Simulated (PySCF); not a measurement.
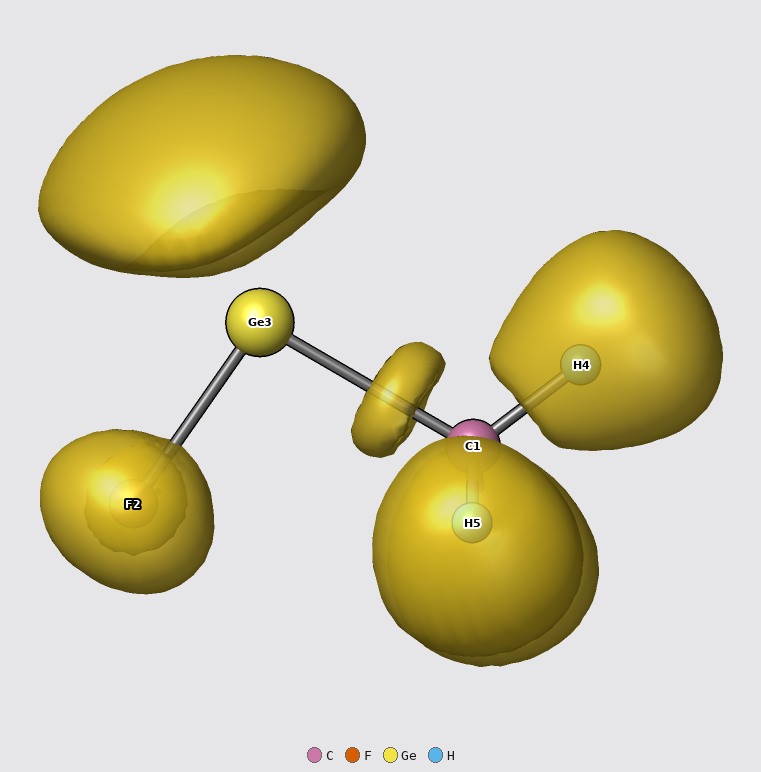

CH3FGe (SMILES [CH3][Ge][F]). Isosurface of the electron localisation function at 0.8 (yellow), seen across its widest extent. Core shells and regions of very low density are left out.

Geometry: B3LYP-D3(BJ)/6-311G**.

Computed with Gaussian-basis quantum chemistry of an isolated molecule with PySCF, energy and nuclear gradient, functional PBE0 (PySCF).

```yaml
atoms:
  - { symbol: C, position_ang: [0.4653, -0.5303, 0.9790] }
  - { symbol: F, position_ang: [0.6509, 1.7900, -0.5634] }
  - { symbol: Ge, position_ang: [1.5079, 0.2207, -0.5539] }
  - { symbol: H, position_ang: [0.7658, -1.5502, 1.2311] }
  - { symbol: H, position_ang: [0.6027, 0.1149, 1.8537] }
  - { symbol: H, position_ang: [-0.6012, -0.5153, 0.7299] }
```

Question: Where are the electrons localised?

Answer: The surface consists of three regions around hydrogen nuclei, one lobe of the valence shell of C pointing towards Ge (polar bonds), one lobe on Ge, pointing away from the bonds (lone pairs) and one region wrapped around F (its valence shell).

Values along some short contacts:
Ge–F (1.79 Å): the ELF peaks at about 0.80 in the valence shell of F, 0.5 Å from its nucleus, and is about 0.25 at the midpoint. C–Ge (2.00 Å): the ELF peaks at about 0.90 in the valence shell of C, 0.8 Å from its nucleus, and is about 0.70 at the midpoint.

Run time: the PySCF run behind this (6 atoms in its input) needed 14 s of wall time on 2 threads of Arm Neoverse V1. The host was shared with other jobs.
